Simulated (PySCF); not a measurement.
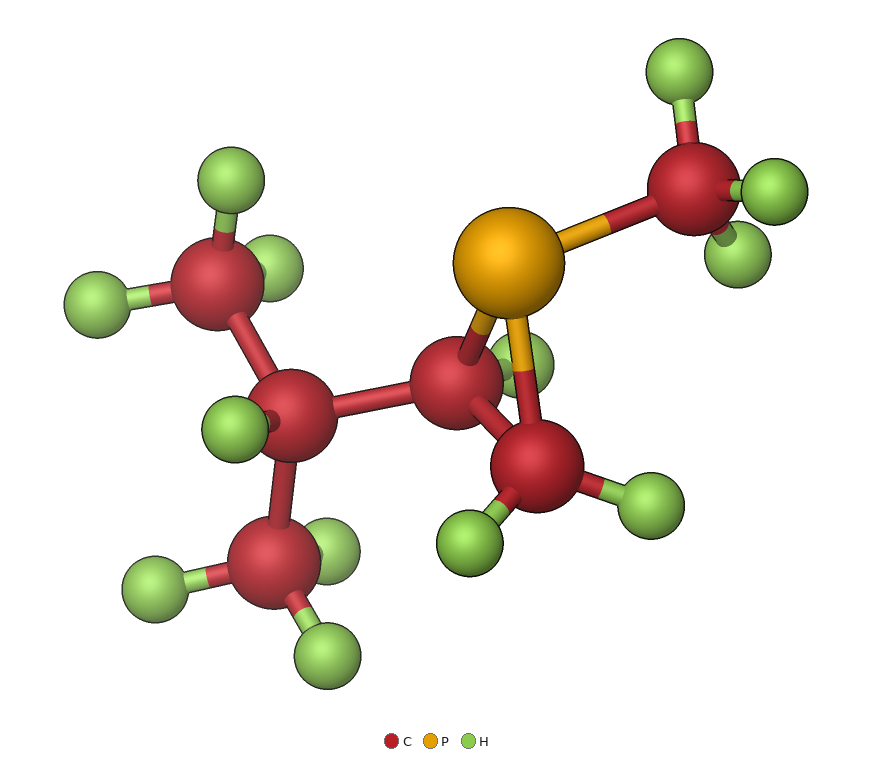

The geometry was computed by an optimisation with GFN2-xTB. No frequency run is at hand to confirm it as a minimum. Method: PBE0/pcSseg-1, gas phase (PySCF 2.14.0).

Question: What is the HOMO–LUMO gap?

Answer: 7.80 eV.

Question: Estimate the dipole moment.

Answer: 1.20 D.

Question: Estimate the HOMO energy (Kohn–Sham orbital).

Answer: −6.97 eV.

The geometry is semi-empirical. Around P such bond lengths and angles can be off by a tenth of an ångström or more and by several degrees, and values that hang on the shape move with them.

The PBE0/pcSseg-1 NMR shielding run behind this (20 atoms in its input) took 81 s of wall time on one thread (processor not recorded).
